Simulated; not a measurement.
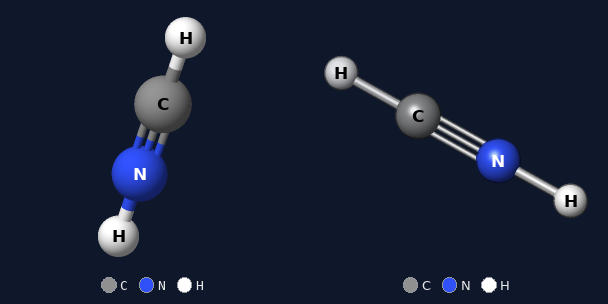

Source: calculation with the program.

The same structure drawn twice, from different directions.

State: charge +1, singlet.

### Which formula does it have?

CH₂N⁺, 4 atoms: 1 carbon, 2 hydrogen and 1 nitrogen.

### How many sets of symmetry-equivalent atoms are there?

4: 1 C, 1 N, 1 H, 1 H.

Cost: the PBE0-D4/def2-TZVP relaxation behind this (4 atoms in its input) took 2.5 s (wall time) on 2 threads of Arm Neoverse V1. The host was shared, so the time is rough. The program was a development build.
